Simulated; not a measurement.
## Two runs on SiNHF3

System: SiNHF3, multiplicity 2, SMILES [NH][Si](F)(F)F.
Method of the first run: UKS wB97M-V/def2-SVP.

The geometry comes from this level: PBE0-D4/def2-TZVP. Text and figures count atoms from 1; the logs count them from 0 in places.

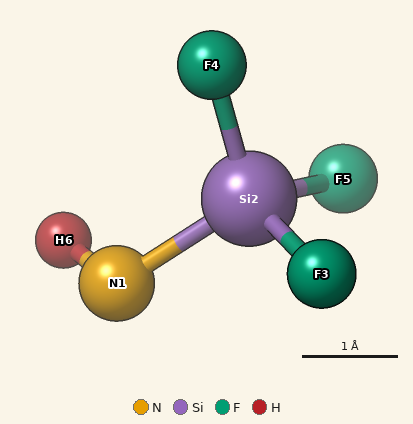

Figure 1. The structure as given in the input (ball-and-stick view, seen at a tilt; atoms are numbered from 1 in the order of the input).

Input file, the first run:
```yaml
crystal:
  periodic: [false, false, false]
  atoms:
    - {symbol: N, position_ang: [-0.974452, 0.604576, 0.713949]}
    - {symbol: Si, position_ang: [0.193574, -0.089645, -0.346116]}
    - {symbol: F, position_ang: [-0.087141, 0.387634, -1.812630]}
    - {symbol: F, position_ang: [0.123106, -1.661395, -0.330180]}
    - {symbol: F, position_ang: [1.652324, 0.359556, 0.035571]}
    - {symbol: H, position_ang: [-0.865311, 0.335374, 1.693207]}
basis:
  gaussian: {orbitals: def2-SVP}
magnetization: {spin_polarized: true, initial_magnetization: 1}
hamiltonian: {xc: {name: wB97M-V}}
output: {orbitals: {seedname: orbitals}}
```

Hardware: 4 CPU threads, shared host.

Output (the first run):
```
Functional definition: wB97M-V
  parameter omega = 0.3/bohr
  parameter cx = 0.15
  parameter cx01 = 1.007
  parameter cx10 = 0.259
  parameter css00 = 0.443
  parameter css04 = -1.437
  parameter css10 = -4.535
  parameter css20 = -3.390
  parameter css43 = 4.278
  parameter cos00 = 1.000
  parameter cos10 = 1.358
  parameter cos20 = 2.924
  parameter cos21 = -8.812
  parameter cos60 = -1.390
  parameter cos61 = 9.142
  parameter b = 6.0
  parameter c = 0.01
  gx(w, u) = 1 - cx + cx01*u + cx10*w
  gss(w, u) = css00 + css04*u^4 + css10*w + css20*w^2 + css43*w^4*u^3
  gos(w, u) = cos00 + cos10*w + (cos20 + cos21*u)*w^2 + (cos60 + cos61*u)*w^6
  exchange = spin_sum(e_x_unif_sr(omega)*gx(b97_w, b97_u_x)) + cx*exact_x_sr(omega) + exact_x_lr(omega)
  correlation = spin_sum(e_c_pw_mod_same_spin*gss(b97_w, b97_u_same))
      + integral(e_c_pw_mod_opposite_spin*gos(b97_w_opposite, b97_u_opposite)) + vv10(b, c)
745 factors; integrals over basis functions are off by at most 6.9e-4 eV
187 factors; integrals over basis functions are off by at most 7.9e-6 eV
mean field evaluation 1: about -17521.1039 eV, gradient 3.3e1 eV
mean field evaluation 2: about -17521.9769 eV, gradient 3.2e1 eV
mean field evaluation 4: about -17524.9479 eV, gradient 9.1e-1 eV
mean field evaluation 8: about -17524.9838 eV, gradient 5.0e-2 eV
mean field evaluation 16: about -17524.9839 eV, gradient 9.0e-4 eV
mean field -17524.98387950 eV, -644.0312787108 hartree, gradient 2.7e-5 eV, S^2 0.752508; 2 other end points of the search recorded, 0 dependent functions left out
reference -17524.98390894 eV, -644.0312797928 hartree; 25, 24 occupied and 54, 55 virtual orbitals, 745 factors
Total energy: -17524.98390894 eV, -644.0312797928 hartree
```

For the second run the input was changed thus:
```diff
-  gaussian: {orbitals: def2-SVP}
+  gaussian: {orbitals: "def2-QZVPP.json"}
```

How does the second run compare with the first run?

The total energy of the second run is 382.3 kcal/mol lower, which measures the change of settings and not a stability. The HOMO goes from −11.33 to −11.69 eV. The LUMO goes from −2.01 to −2.41 eV. The basis functions go from 79 to 328.

Output (the second run):
```
Functional definition: wB97M-V
  parameter omega = 0.3/bohr
  parameter cx = 0.15
  parameter cx01 = 1.007
  parameter cx10 = 0.259
  parameter css00 = 0.443
  parameter css04 = -1.437
  parameter css10 = -4.535
  parameter css20 = -3.390
  parameter css43 = 4.278
  parameter cos00 = 1.000
  parameter cos10 = 1.358
  parameter cos20 = 2.924
  parameter cos21 = -8.812
  parameter cos60 = -1.390
  parameter cos61 = 9.142
  parameter b = 6.0
  parameter c = 0.01
  gx(w, u) = 1 - cx + cx01*u + cx10*w
  gss(w, u) = css00 + css04*u^4 + css10*w + css20*w^2 + css43*w^4*u^3
  gos(w, u) = cos00 + cos10*w + (cos20 + cos21*u)*w^2 + (cos60 + cos61*u)*w^6
  exchange = spin_sum(e_x_unif_sr(omega)*gx(b97_w, b97_u_x)) + cx*exact_x_sr(omega) + exact_x_lr(omega)
  correlation = spin_sum(e_c_pw_mod_same_spin*gss(b97_w, b97_u_same))
      + integral(e_c_pw_mod_opposite_spin*gos(b97_w_opposite, b97_u_opposite)) + vv10(b, c)
1151 factors; their error is unknown
212 factors; integrals over basis functions are off by at most 8.7e-6 eV
mean field evaluation 1: about -17537.2141 eV, gradient 3.8e1 eV
mean field evaluation 2: about -17537.7796 eV, gradient 3.9e1 eV
mean field evaluation 4: about -17541.5492 eV, gradient 1.3e0 eV
mean field evaluation 8: about -17541.5630 eV, gradient 1.2e-1 eV
mean field evaluation 16: about -17541.5631 eV, gradient 7.8e-4 eV
mean field -17541.56308716 eV, -644.6405533548 hartree, gradient 2.4e-5 eV, S^2 0.752822; 2 other end points of the search recorded, 0 dependent functions left out
reference -17541.56313313 eV, -644.6405550440 hartree; 25, 24 occupied and 303, 304 virtual orbitals, 1151 factors
Total energy: -17541.56313313 eV, -644.6405550440 hartree
```

The two runs side by side:

| quantity | the first run | the second run |
| --- | --- | --- |
| outcome | converged | converged |
| total energy (hartree) | −644.031280 | −644.640555 |
| HOMO (eV) | −11.33 | −11.69 |
| LUMO (eV) | −2.01 | −2.41 |
| ⟨S²⟩ | 0.753 | 0.753 |
| basis functions | 79 | 328 |
| wall time (shared host) | 7.5 s | 50 s |
